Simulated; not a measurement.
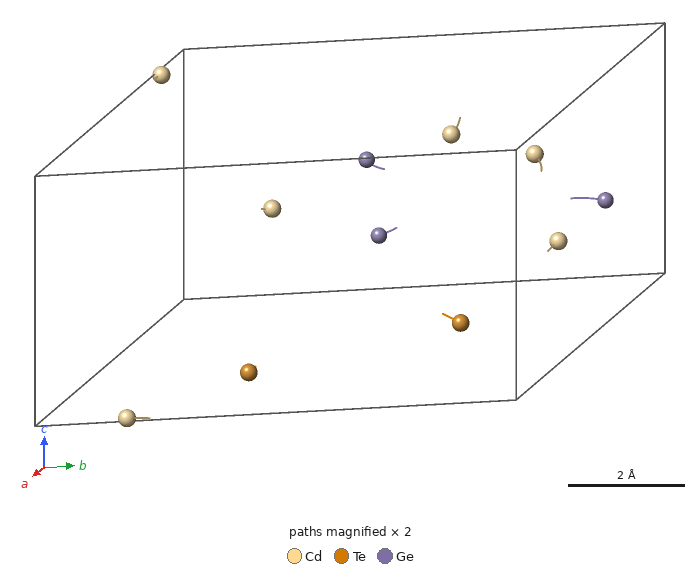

Molecular dynamics of an 11-atom cell of Cd$_{6}$Ge$_{3}$Te$_{2}$, 45 fs long. Lines trace each atom's path, in the colour of its element; spheres stand at the starting positions. The excursions are magnified 2 times. Seen slightly off an axis in the simulation cell.

The calculation used DFT, PAW plane waves, PBE. Set-up: plane-wave cutoff 420 eV; k-point mesh 2 × 2 × 3; cold smearing 0.15 eV; constant energy (NVE); velocities drawn for 900 K; time step 1.5 fs.

Question: Describe the motion.

Answer: Root-mean-square distances from the starting positions over the second half, with the common drift of all atoms taken out: Ge 0.19 Å, Cd 0.16 Å, Te 0.13 Å. The run lasts only 45 fs, too short to tell vibration from diffusion. Over the second half the temperature averages 1049 K (spread ±5 K). The potential energy in the second half lies on average 17.6 meV per atom below the first frame.

Limits of the set-up: the k-point mesh is coarse for a cell with partly filled bands.

Time and hardware: the run behind this (11 atoms in its input) needed 6.7 min on 2 threads (processor not recorded). The command was `dft run input.yaml --threads 2 --pin off --max-ram 2560MiB --backend cpu --events-out ev --progress --plain --runs-dir out`. The program was a development build.
